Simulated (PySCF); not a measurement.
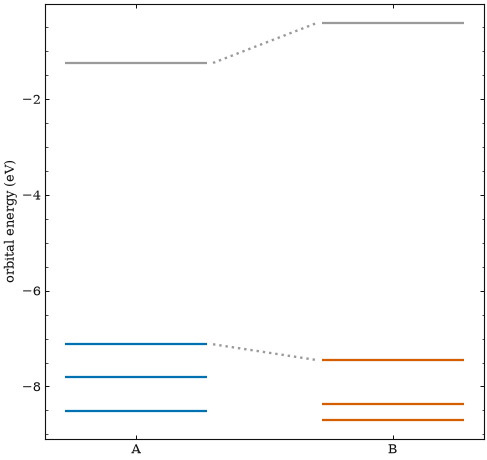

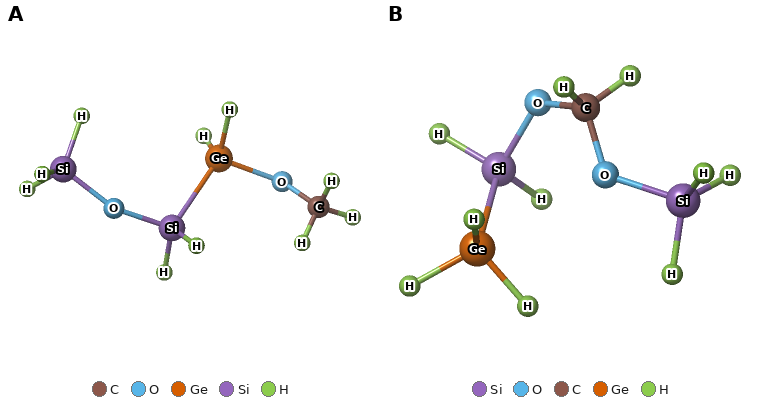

Related molecules: A is CH₁₀GeO₂Si₂, SMILES C[O][GeH2][SiH2]O[SiH3], singlet; B is CH₁₀GeO₂Si₂, SMILES [SiH3]OCO[SiH2][GeH3], singlet. Frontier orbital energies, B3LYP/def2-SVPD in PySCF, at a GFN2-xTB geometry (no frequency check); drawn are at most three filled levels and, in grey, the LUMO with any level within 0.03 eV of it; dotted lines join the HOMOs and the LUMOs.

What does the change do to the frontier levels?

Answer. From A to B the HOMO falls by 0.33 eV and the LUMO rises by 0.83 eV, so the separation goes from 5.87 to 7.02 eV.

Limits of at least one run: one conformer of a flexible molecule; the tight-binding geometry is rougher than a DFT one and adds to the error.

Of two timed runs behind this (TDDFT B3LYP/def2-SVPD; inputs of 16 atoms), the shorter took 94 s of wall time and the longer 1.9 min, on one thread of Arm Neoverse N1. The hosts were shared, so the times are rough.
